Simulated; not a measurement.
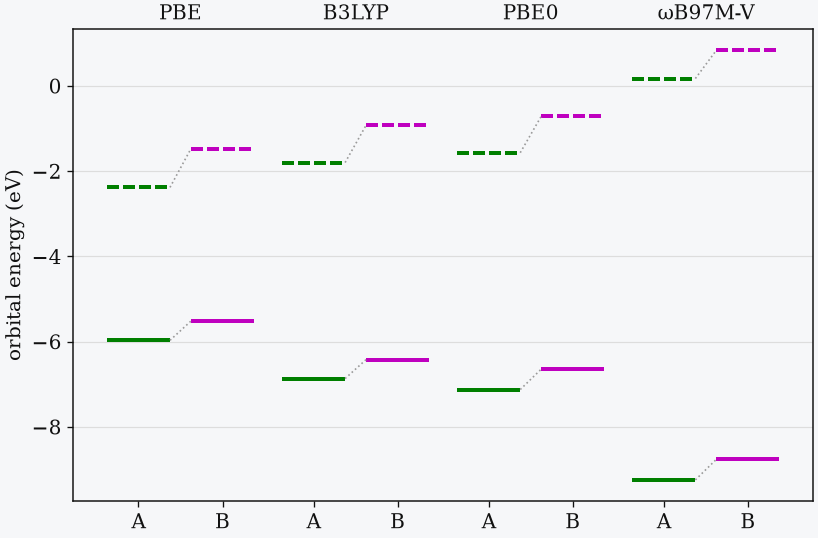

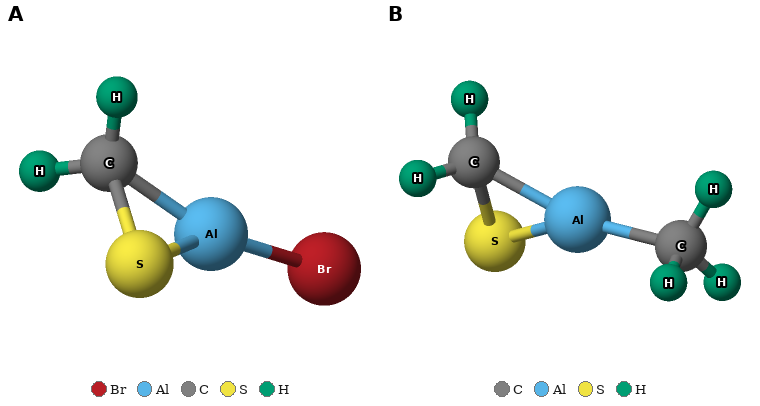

One change: A, CH₂AlBrS (SMILES [Br][Al]1[CH2][S]1), becomes B, C₂H₅AlS (SMILES [CH3][Al]1[CH2][S]1). Br on Al is replaced by CH₃. HOMO (solid) and LUMO (dashed) computed in def2-TZVPP at PBE0-D4/def2-TZVP geometries, both minima by their frequencies, gas phase. Empty levels above zero depend strongly on the basis.

**What does the change do to HOMO and LUMO?**

PBE: the HOMO rises by 0.45 eV, the LUMO rises by 0.91 eV, and the separation goes from 3.59 to 4.05 eV. B3LYP: the HOMO rises by 0.45 eV, the LUMO rises by 0.88 eV, and the separation goes from 5.07 to 5.50 eV. PBE0: the HOMO rises by 0.48 eV, the LUMO rises by 0.86 eV, and the separation goes from 5.56 to 5.93 eV. ωB97M-V: the HOMO rises by 0.48 eV, the LUMO rises by 0.66 eV, and the separation goes from 9.42 to 9.60 eV.

**Do the functionals agree on the effect?**

They agree on the direction for both levels; the HOMO shift lies between 0.45 and 0.48 eV and the LUMO shift between 0.66 and 0.91 eV, while the separations themselves differ by up to 5.8 eV between functionals.
